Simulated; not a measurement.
## SiH3F3: molecular dynamics (part 1 of 3)

System: SiH3F3.
Method: RKS PBE0/def2-SVP.

It belongs to a series of runs on one base structure; here: dynamics from the highest image of the converged band. Figures and captions count atoms from 1; the log counts them from 0 in places.

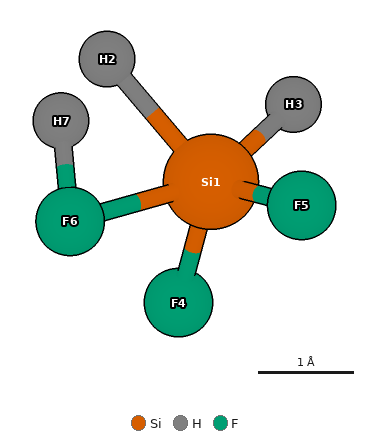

**Figure 1.** The input geometry (ball-and-stick view, seen at a tilt; atoms are numbered from 1 in the order of the input). Bond lengths as drawn: F–H 1.17 Å, F–Si 1.61 to 1.88 Å and H–Si 1.48 to 1.69 Å.

**Input file**
```yaml
crystal:
  periodic: [false, false, false]
  atoms:
    - { symbol: Si, position_ang: [-0.232842, -0.043144, -0.025161] }
    - { symbol: H, position_ang: [0.187868, 0.079069, 1.609747] }
    - { symbol: H, position_ang: [1.213427, -0.157837, -0.325381] }
    - { symbol: F, position_ang: [-0.643866, 1.307059, -0.795646] }
    - { symbol: F, position_ang: [-0.80644, -1.427503, -0.610811] }
    - { symbol: F, position_ang: [-1.786212, 0.112138, 1.023758] }
    - { symbol: H, position_ang: [-0.820035, 0.130218, 1.677292] }
basis:
  gaussian: { orbitals: def2-SVP }
hamiltonian:
  xc: pbe0
md:
  timestep: 0.5
  n_steps: 200
  ensemble: nve
  temperature: 300.0
  initial_velocities: maxwell_boltzmann
  seed: 9762
```

Launched with:
```bash
dft run input.yaml --threads 1 --pin off --max-ram 2048MiB --backend cpu --events-out ev --progress --plain --runs-dir out
```

**What the program printed**
```
Engine: dft, x86_64-unknown-linux-gnu
Functional definition: PBE0
  parameter a = 0.25
  parameter kappa = 0.804
  parameter beta = 0.06672455060314922
  exchange = (1 - a)*pbe_x(kappa = kappa, mu = beta*pi^2/3) + a*exact_x
  correlation = pbe_c(beta = beta)
748 factors; integrals over basis functions are off by at most 6.2e-4 eV
mean field evaluation 1: about -16055.7712 eV, gradient 4.4e1 eV
mean field evaluation 2: about -16052.2154 eV, gradient 6.6e1 eV
mean field evaluation 4: about -16058.6594 eV, gradient 1.3e0 eV
mean field evaluation 8: about -16058.6649 eV, gradient 5.0e-3 eV
mean field -16058.66489913 eV, -590.1450500889 hartree, gradient 7.0e-5 eV, S^2 0.000000; 0 other end points of the search recorded, 0 dependent functions left out
the calculation of the forces begins
reference -16058.66491876 eV, -590.1450508102 hartree; 22, 22 occupied and 53, 53 virtual orbitals, 748 factors
md step     0: t =     0.00 fs  T =   300.0 K  F+E_penalty+E_count = -16058.66489913 eV  E_kin = 0.193890 eV  conserved = -16058.47100913 eV  (22 SCF iters)
these checks for a lower state are left out or cut short: starts, cluster_reference, orbital_swaps, neighbouring_geometries, increment
748 factors; integrals over basis functions are off by at most 6.1e-4 eV
mean field evaluation 16: about -16058.6631 eV, gradient 2.9e-2 eV
mean field -16058.66306989 eV, -590.1449828655 hartree, gradient 2.1e-5 eV, S^2 0.000000; 0 other end points of the search recorded, 0 dependent functions left out
the calculation of the forces begins
reference -16058.66308947 eV, -590.1449835854 hartree; 22, 22 occupied and 53, 53 virtual orbitals, 748 factors
md step     1: t =     0.50 fs  T =   297.2 K  F+E_penalty+E_count = -16058.66306989 eV  E_kin = 0.192071 eV  conserved = -16058.47099937 eV  (24 SCF iters)
[... from here on the SCF iterations and repeated set-up lines of each step are left out, up to the last step ...]
md step     2: t =     1.00 fs  T =   289.1 K  F+E_penalty+E_count = -16058.65781903 eV  E_kin = 0.186849 eV  conserved = -16058.47096990 eV  (24 SCF iters)
md step     3: t =     1.50 fs  T =   276.5 K  F+E_penalty+E_count = -16058.64961602 eV  E_kin = 0.178692 eV  conserved = -16058.47092418 eV  (24 SCF iters)
md step     4: t =     2.00 fs  T =   260.4 K  F+E_penalty+E_count = -16058.63918333 eV  E_kin = 0.168315 eV  conserved = -16058.47086873 eV  (25 SCF iters)
md step     5: t =     2.50 fs  T =   242.3 K  F+E_penalty+E_count = -16058.62739502 eV  E_kin = 0.156583 eV  conserved = -16058.47081166 eV  (25 SCF iters)
md step     6: t =     3.00 fs  T =   223.4 K  F+E_penalty+E_count = -16058.61515055 eV  E_kin = 0.144390 eV  conserved = -16058.47076100 eV  (24 SCF iters)
md step     7: t =     3.50 fs  T =   205.1 K  F+E_penalty+E_count = -16058.60325035 eV  E_kin = 0.132528 eV  conserved = -16058.47072263 eV  (24 SCF iters)
md step     8: t =     4.00 fs  T =   188.2 K  F+E_penalty+E_count = -16058.59230207 eV  E_kin = 0.121603 eV  conserved = -16058.47069935 eV  (25 SCF iters)
md step     9: t =     4.50 fs  T =   173.3 K  F+E_penalty+E_count = -16058.58267649 eV  E_kin = 0.111986 eV  conserved = -16058.47069052 eV  (24 SCF iters)
md step    10: t =     5.00 fs  T =   160.6 K  F+E_penalty+E_count = -16058.57451869 eV  E_kin = 0.103827 eV  conserved = -16058.47069214 eV  (25 SCF iters)
md step    11: t =     5.50 fs  T =   150.3 K  F+E_penalty+E_count = -16058.56780680 eV  E_kin = 0.097108 eV  conserved = -16058.47069888 eV  (25 SCF iters)
md step    12: t =     6.00 fs  T =   141.9 K  F+E_penalty+E_count = -16058.56243537 eV  E_kin = 0.091730 eV  conserved = -16058.47070539 eV  (25 SCF iters)
md step    13: t =     6.50 fs  T =   135.5 K  F+E_penalty+E_count = -16058.55830080 eV  E_kin = 0.087594 eV  conserved = -16058.47070712 eV  (25 SCF iters)
md step    14: t =     7.00 fs  T =   131.0 K  F+E_penalty+E_count = -16058.55537036 eV  E_kin = 0.084669 eV  conserved = -16058.47070176 eV  (25 SCF iters)
md step    15: t =     7.50 fs  T =   128.5 K  F+E_penalty+E_count = -16058.55372106 eV  E_kin = 0.083032 eV  conserved = -16058.47068887 eV  (25 SCF iters)
md step    16: t =     8.00 fs  T =   128.2 K  F+E_penalty+E_count = -16058.55354766 eV  E_kin = 0.082878 eV  conserved = -16058.47066974 eV  (25 SCF iters)
md step    17: t =     8.50 fs  T =   130.7 K  F+E_penalty+E_count = -16058.55514312 eV  E_kin = 0.084496 eV  conserved = -16058.47064686 eV  (23 SCF iters)
md step    18: t =     9.00 fs  T =   136.5 K  F+E_penalty+E_count = -16058.55885992 eV  E_kin = 0.088236 eV  conserved = -16058.47062406 eV  (25 SCF iters)
md step    19: t =     9.50 fs  T =   146.1 K  F+E_penalty+E_count = -16058.56505693 eV  E_kin = 0.094453 eV  conserved = -16058.47060351 eV  (25 SCF iters)
md step    20: t =    10.00 fs  T =   160.1 K  F+E_penalty+E_count = -16058.57404885 eV  E_kin = 0.103460 eV  conserved = -16058.47058919 eV  (24 SCF iters)
md step    21: t =    10.50 fs  T =   178.7 K  F+E_penalty+E_count = -16058.58605156 eV  E_kin = 0.115467 eV  conserved = -16058.47058414 eV  (25 SCF iters)
md step    22: t =    11.00 fs  T =   202.0 K  F+E_penalty+E_count = -16058.60113724 eV  E_kin = 0.130547 eV  conserved = -16058.47059066 eV  (25 SCF iters)
md step    23: t =    11.50 fs  T =   229.9 K  F+E_penalty+E_count = -16058.61920035 eV  E_kin = 0.148590 eV  conserved = -16058.47061071 eV  (24 SCF iters)
md step    24: t =    12.00 fs  T =   261.9 K  F+E_penalty+E_count = -16058.63993827 eV  E_kin = 0.169294 eV  conserved = -16058.47064464 eV  (27 SCF iters)
md step    25: t =    12.50 fs  T =   297.3 K  F+E_penalty+E_count = -16058.66285605 eV  E_kin = 0.192166 eV  conserved = -16058.47068959 eV  (27 SCF iters)
md step    26: t =    13.00 fs  T =   335.1 K  F+E_penalty+E_count = -16058.68731332 eV  E_kin = 0.216572 eV  conserved = -16058.47074172 eV  (27 SCF iters)
md step    27: t =    13.50 fs  T =   374.2 K  F+E_penalty+E_count = -16058.71261865 eV  E_kin = 0.241829 eV  conserved = -16058.47078971 eV  (27 SCF iters)
md step    28: t =    14.00 fs  T =   413.7 K  F+E_penalty+E_count = -16058.73820453 eV  E_kin = 0.267387 eV  conserved = -16058.47081803 eV  (27 SCF iters)
md step    29: t =    14.50 fs  T =   453.4 K  F+E_penalty+E_count = -16058.76386419 eV  E_kin = 0.293055 eV  conserved = -16058.47080934 eV  (27 SCF iters)
md step    30: t =    15.00 fs  T =   494.0 K  F+E_penalty+E_count = -16058.78999725 eV  E_kin = 0.319244 eV  conserved = -16058.47075369 eV  (27 SCF iters)
md step    31: t =    15.50 fs  T =   537.0 K  F+E_penalty+E_count = -16058.81772806 eV  E_kin = 0.347069 eV  conserved = -16058.47065882 eV  (27 SCF iters)
md step    32: t =    16.00 fs  T =   585.1 K  F+E_penalty+E_count = -16058.84873412 eV  E_kin = 0.378176 eV  conserved = -16058.47055847 eV  (27 SCF iters)
md step    33: t =    16.50 fs  T =   640.9 K  F+E_penalty+E_count = -16058.88470588 eV  E_kin = 0.414205 eV  conserved = -16058.47050040 eV  (27 SCF iters)
md step    34: t =    17.00 fs  T =   705.7 K  F+E_penalty+E_count = -16058.92662351 eV  E_kin = 0.456106 eV  conserved = -16058.47051771 eV  (28 SCF iters)
md step    35: t =    17.50 fs  T =   779.3 K  F+E_penalty+E_count = -16058.97427382 eV  E_kin = 0.503670 eV  conserved = -16058.47060351 eV  (25 SCF iters)
md step    36: t =    18.00 fs  T =   859.8 K  F+E_penalty+E_count = -16059.02637414 eV  E_kin = 0.555662 eV  conserved = -16058.47071231 eV  (27 SCF iters)
md step    37: t =    18.50 fs  T =   944.6 K  F+E_penalty+E_count = -16059.08127196 eV  E_kin = 0.610482 eV  conserved = -16058.47078991 eV  (27 SCF iters)
md step    38: t =    19.00 fs  T =  1032.0 K  F+E_penalty+E_count = -16059.13777912 eV  E_kin = 0.666972 eV  conserved = -16058.47080673 eV  (27 SCF iters)
md step    39: t =    19.50 fs  T =  1121.6 K  F+E_penalty+E_count = -16059.19564459 eV  E_kin = 0.724875 eV  conserved = -16058.47076993 eV  (27 SCF iters)
md step    40: t =    20.00 fs  T =  1214.2 K  F+E_penalty+E_count = -16059.25546057 eV  E_kin = 0.784745 eV  conserved = -16058.47071526 eV  (27 SCF iters)
md step    41: t =    20.50 fs  T =  1311.2 K  F+E_penalty+E_count = -16059.31812165 eV  E_kin = 0.847434 eV  conserved = -16058.47068774 eV  (27 SCF iters)
md step    42: t =    21.00 fs  T =  1413.3 K  F+E_penalty+E_count = -16059.38413099 eV  E_kin = 0.913409 eV  conserved = -16058.47072231 eV  (27 SCF iters)
md step    43: t =    21.50 fs  T =  1519.8 K  F+E_penalty+E_count = -16059.45306273 eV  E_kin = 0.982235 eV  conserved = -16058.47082794 eV  (27 SCF iters)
md step    44: t =    22.00 fs  T =  1628.4 K  F+E_penalty+E_count = -16059.52344026 eV  E_kin = 1.052464 eV  conserved = -16058.47097623 eV  (27 SCF iters)
md step    45: t =    22.50 fs  T =  1736.2 K  F+E_penalty+E_count = -16059.59319636 eV  E_kin = 1.122093 eV  conserved = -16058.47110301 eV  (27 SCF iters)
md step    46: t =    23.00 fs  T =  1840.5 K  F+E_penalty+E_count = -16059.66066343 eV  E_kin = 1.189528 eV  conserved = -16058.47113538 eV  (27 SCF iters)
md step    47: t =    23.50 fs  T =  1941.2 K  F+E_penalty+E_count = -16059.72564602 eV  E_kin = 1.254600 eV  conserved = -16058.47104639 eV  (28 SCF iters)
md step    48: t =    24.00 fs  T =  2040.6 K  F+E_penalty+E_count = -16059.78974496 eV  E_kin = 1.318842 eV  conserved = -16058.47090295 eV  (27 SCF iters)
md step    49: t =    24.50 fs  T =  2142.1 K  F+E_penalty+E_count = -16059.85527835 eV  E_kin = 1.384437 eV  conserved = -16058.47084182 eV  (27 SCF iters)
md step    50: t =    25.00 fs  T =  2247.1 K  F+E_penalty+E_count = -16059.92324358 eV  E_kin = 1.452288 eV  conserved = -16058.47095602 eV  (27 SCF iters)
md step    51: t =    25.50 fs  T =  2353.0 K  F+E_penalty+E_count = -16059.99196842 eV  E_kin = 1.520765 eV  conserved = -16058.47120329 eV  (27 SCF iters)
md step    52: t =    26.00 fs  T =  2454.4 K  F+E_penalty+E_count = -16060.05775210 eV  E_kin = 1.586307 eV  conserved = -16058.47144494 eV  (27 SCF iters)
md step    53: t =    26.50 fs  T =  2545.8 K  F+E_penalty+E_count = -16060.11693875 eV  E_kin = 1.645370 eV  conserved = -16058.47156838 eV  (27 SCF iters)
md step    54: t =    27.00 fs  T =  2624.3 K  F+E_penalty+E_count = -16060.16764590 eV  E_kin = 1.696083 eV  conserved = -16058.47156270 eV  (23 SCF iters)
md step    55: t =    27.50 fs  T =  2690.0 K  F+E_penalty+E_count = -16060.21000935 eV  E_kin = 1.738516 eV  conserved = -16058.47149313 eV  (26 SCF iters)
md step    56: t =    28.00 fs  T =  2744.5 K  F+E_penalty+E_count = -16060.24520226 eV  E_kin = 1.773757 eV  conserved = -16058.47144501 eV  (26 SCF iters)
md step    57: t =    28.50 fs  T =  2789.2 K  F+E_penalty+E_count = -16060.27411406 eV  E_kin = 1.802640 eV  conserved = -16058.47147432 eV  (27 SCF iters)
md step    58: t =    29.00 fs  T =  2823.6 K  F+E_penalty+E_count = -16060.29645086 eV  E_kin = 1.824863 eV  conserved = -16058.47158829 eV  (27 SCF iters)
md step    59: t =    29.50 fs  T =  2845.2 K  F+E_penalty+E_count = -16060.31061302 eV  E_kin = 1.838871 eV  conserved = -16058.47174188 eV  (27 SCF iters)
md step    60: t =    30.00 fs  T =  2850.9 K  F+E_penalty+E_count = -16060.31441040 eV  E_kin = 1.842561 eV  conserved = -16058.47184984 eV  (27 SCF iters)
md step    61: t =    30.50 fs  T =  2838.6 K  F+E_penalty+E_count = -16060.30640482 eV  E_kin = 1.834584 eV  conserved = -16058.47182083 eV  (27 SCF iters)
md step    62: t =    31.00 fs  T =  2809.4 K  F+E_penalty+E_count = -16060.28730617 eV  E_kin = 1.815690 eV  conserved = -16058.47161627 eV  (27 SCF iters)
md step    63: t =    31.50 fs  T =  2768.4 K  F+E_penalty+E_count = -16060.26049906 eV  E_kin = 1.789193 eV  conserved = -16058.47130590 eV  (27 SCF iters)
md step    64: t =    32.00 fs  T =  2723.0 K  F+E_penalty+E_count = -16060.23093349 eV  E_kin = 1.759888 eV  conserved = -16058.47104505 eV  (27 SCF iters)
md step    65: t =    32.50 fs  T =  2679.6 K  F+E_penalty+E_count = -16060.20279488 eV  E_kin = 1.731843 eV  conserved = -16058.47095213 eV  (27 SCF iters)
md step    66: t =    33.00 fs  T =  2640.8 K  F+E_penalty+E_count = -16060.17776962 eV  E_kin = 1.706771 eV  conserved = -16058.47099817 eV  (27 SCF iters)
md step    67: t =    33.50 fs  T =  2606.2 K  F+E_penalty+E_count = -16060.15544270 eV  E_kin = 1.684393 eV  conserved = -16058.47104984 eV  (27 SCF iters)
md step    68: t =    34.00 fs  T =  2575.1 K  F+E_penalty+E_count = -16060.13526396 eV  E_kin = 1.664265 eV  conserved = -16058.47099926 eV  (27 SCF iters)
md step    69: t =    34.50 fs  T =  2548.9 K  F+E_penalty+E_count = -16060.11819728 eV  E_kin = 1.647358 eV  conserved = -16058.47083903 eV  (27 SCF iters)
md step    70: t =    35.00 fs  T =  2531.7 K  F+E_penalty+E_count = -16060.10686146 eV  E_kin = 1.636214 eV  conserved = -16058.47064743 eV  (27 SCF iters)
md step    71: t =    35.50 fs  T =  2528.0 K  F+E_penalty+E_count = -16060.10435898 eV  E_kin = 1.633836 eV  conserved = -16058.47052285 eV  (27 SCF iters)
md step    72: t =    36.00 fs  T =  2541.0 K  F+E_penalty+E_count = -16060.11274970 eV  E_kin = 1.642219 eV  conserved = -16058.47053110 eV  (24 SCF iters)
md step    73: t =    36.50 fs  T =  2570.5 K  F+E_penalty+E_count = -16060.13200406 eV  E_kin = 1.661322 eV  conserved = -16058.47068221 eV  (27 SCF iters)
md step    74: t =    37.00 fs  T =  2613.2 K  F+E_penalty+E_count = -16060.15982184 eV  E_kin = 1.688891 eV  conserved = -16058.47093066 eV  (27 SCF iters)
md step    75: t =    37.50 fs  T =  2663.1 K  F+E_penalty+E_count = -16060.19235502 eV  E_kin = 1.721169 eV  conserved = -16058.47118625 eV  (27 SCF iters)
md step    76: t =    38.00 fs  T =  2714.4 K  F+E_penalty+E_count = -16060.22563718 eV  E_kin = 1.754293 eV  conserved = -16058.47134401 eV  (27 SCF iters)
md step    77: t =    38.50 fs  T =  2763.1 K  F+E_penalty+E_count = -16060.25716741 eV  E_kin = 1.785817 eV  conserved = -16058.47135034 eV  (27 SCF iters)
md step    78: t =    39.00 fs  T =  2809.0 K  F+E_penalty+E_count = -16060.28669491 eV  E_kin = 1.815440 eV  conserved = -16058.47125467 eV  (27 SCF iters)
md step    79: t =    39.50 fs  T =  2853.6 K  F+E_penalty+E_count = -16060.31544210 eV  E_kin = 1.844250 eV  conserved = -16058.47119181 eV  (27 SCF iters)
md step    80: t =    40.00 fs  T =  2897.8 K  F+E_penalty+E_count = -16060.34409065 eV  E_kin = 1.872820 eV  conserved = -16058.47127043 eV  (27 SCF iters)
md step    81: t =    40.50 fs  T =  2939.4 K  F+E_penalty+E_count = -16060.37118656 eV  E_kin = 1.899719 eV  conserved = -16058.47146752 eV  (26 SCF iters)
md step    82: t =    41.00 fs  T =  2973.6 K  F+E_penalty+E_count = -16060.39349123 eV  E_kin = 1.921842 eV  conserved = -16058.47164907 eV  (27 SCF iters)
md step    83: t =    41.50 fs  T =  2995.9 K  F+E_penalty+E_count = -16060.40796795 eV  E_kin = 1.936272 eV  conserved = -16058.47169630 eV  (27 SCF iters)
md step    84: t =    42.00 fs  T =  3004.8 K  F+E_penalty+E_count = -16060.41361456 eV  E_kin = 1.942026 eV  conserved = -16058.47158846 eV  (28 SCF iters)
md step    85: t =    42.50 fs  T =  3002.4 K  F+E_penalty+E_count = -16060.41184721 eV  E_kin = 1.940459 eV  conserved = -16058.47138824 eV  (28 SCF iters)
md step    86: t =    43.00 fs  T =  2993.0 K  F+E_penalty+E_count = -16060.40554805 eV  E_kin = 1.934358 eV  conserved = -16058.47118976 eV  (28 SCF iters)
md step    87: t =    43.50 fs  T =  2980.9 K  F+E_penalty+E_count = -16060.39762376 eV  E_kin = 1.926559 eV  conserved = -16058.47106461 eV  (27 SCF iters)
md step    88: t =    44.00 fs  T =  2969.0 K  F+E_penalty+E_count = -16060.38987499 eV  E_kin = 1.918836 eV  conserved = -16058.47103907 eV  (26 SCF iters)
md step    89: t =    44.50 fs  T =  2957.6 K  F+E_penalty+E_count = -16060.38258240 eV  E_kin = 1.911495 eV  conserved = -16058.47108696 eV  (27 SCF iters)
md step    90: t =    45.00 fs  T =  2945.7 K  F+E_penalty+E_count = -16060.37492039 eV  E_kin = 1.903781 eV  conserved = -16058.47113926 eV  (23 SCF iters)
md step    91: t =    45.50 fs  T =  2931.9 K  F+E_penalty+E_count = -16060.36603093 eV  E_kin = 1.894915 eV  conserved = -16058.47111599 eV  (27 SCF iters)
md step    92: t =    46.00 fs  T =  2917.0 K  F+E_penalty+E_count = -16060.35625218 eV  E_kin = 1.885276 eV  conserved = -16058.47097631 eV  (28 SCF iters)
md step    93: t =    46.50 fs  T =  2904.1 K  F+E_penalty+E_count = -16060.34769034 eV  E_kin = 1.876917 eV  conserved = -16058.47077314 eV  (27 SCF iters)
md step    94: t =    47.00 fs  T =  2897.6 K  F+E_penalty+E_count = -16060.34337760 eV  E_kin = 1.872736 eV  conserved = -16058.47064158 eV  (27 SCF iters)
md step    95: t =    47.50 fs  T =  2900.4 K  F+E_penalty+E_count = -16060.34522913 eV  E_kin = 1.874531 eV  conserved = -16058.47069809 eV  (26 SCF iters)
md step    96: t =    48.00 fs  T =  2911.0 K  F+E_penalty+E_count = -16060.35232837 eV  E_kin = 1.881401 eV  conserved = -16058.47092729 eV  (28 SCF iters)
md step    97: t =    48.50 fs  T =  2924.3 K  F+E_penalty+E_count = -16060.36116658 eV  E_kin = 1.889979 eV  conserved = -16058.47118804 eV  (27 SCF iters)
md step    98: t =    49.00 fs  T =  2934.2 K  F+E_penalty+E_count = -16060.36774047 eV  E_kin = 1.896405 eV  conserved = -16058.47133551 eV  (27 SCF iters)
md step    99: t =    49.50 fs  T =  2937.4 K  F+E_penalty+E_count = -16060.36974837 eV  E_kin = 1.898426 eV  conserved = -16058.47132266 eV  (27 SCF iters)
md step   100: t =    50.00 fs  T =  2933.9 K  F+E_penalty+E_count = -16060.36736118 eV  E_kin = 1.896159 eV  conserved = -16058.47120173 eV  (27 SCF iters)
md step   101: t =    50.50 fs  T =  2926.5 K  F+E_penalty+E_count = -16060.36247685 eV  E_kin = 1.891414 eV  conserved = -16058.47106321 eV  (27 SCF iters)
md step   102: t =    51.00 fs  T =  2918.7 K  F+E_penalty+E_count = -16060.35731316 eV  E_kin = 1.886329 eV  conserved = -16058.47098388 eV  (27 SCF iters)
md step   103: t =    51.50 fs  T =  2912.2 K  F+E_penalty+E_count = -16060.35318249 eV  E_kin = 1.882183 eV  conserved = -16058.47099962 eV  (27 SCF iters)
md step   104: t =    52.00 fs  T =  2907.1 K  F+E_penalty+E_count = -16060.34992212 eV  E_kin = 1.878828 eV  conserved = -16058.47109379 eV  (27 SCF iters)
md step   105: t =    52.50 fs  T =  2901.0 K  F+E_penalty+E_count = -16060.34614637 eV  E_kin = 1.874941 eV  conserved = -16058.47120582 eV  (27 SCF iters)
md step   106: t =    53.00 fs  T =  2891.8 K  F+E_penalty+E_count = -16060.34022654 eV  E_kin = 1.868978 eV  conserved = -16058.47124879 eV  (27 SCF iters)
md step   107: t =    53.50 fs  T =  2878.6 K  F+E_penalty+E_count = -16060.33162350 eV  E_kin = 1.860460 eV  conserved = -16058.47116367 eV  (24 SCF iters)
```

Timing: the PBE0/def2-SVP dynamics run behind this (7 atoms in its input) needed 3.4 min of wall time on one thread of AMD EPYC 9R45 (Zen 5), with a peak memory of 0.17 GiB. The host was shared with other jobs. The program was a development build.
